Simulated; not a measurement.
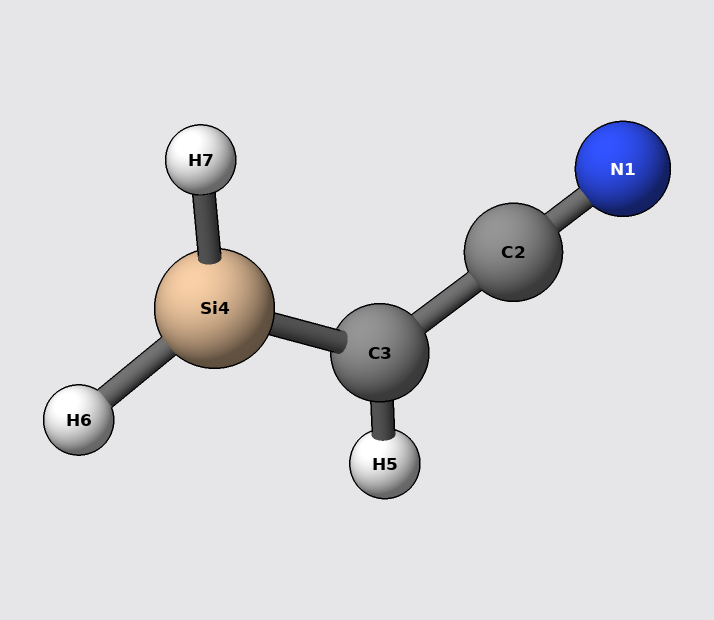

The questions are on Mulliken charges. Computed geometry: PBE0-D4/def2-TZVP optimisation. No frequency run is at hand to confirm it as a minimum. Method: RKS PBE0-D4/def2-TZVP.

Give the Mulliken charges atom by atom.

```json
{"atom": "N1", "value (e)": "−0.03"}
{"atom": "C2", "value (e)": "−0.21"}
{"atom": "C3", "value (e)": "−0.24"}
{"atom": "Si4", "value (e)": "0.23"}
{"atom": "H5", "value (e)": "0.17"}
{"atom": "H6", "value (e)": "0.03"}
{"atom": "H7", "value (e)": "0.04"}
```

Mulliken values depend strongly on the basis set and can even reverse the polarity of a bond.

The PBE0-D4/def2-TZVP run behind this (7 atoms in its input) needed 28 s (wall time) on 2 threads of Arm Neoverse V1. The host was shared, and the program was a development build.
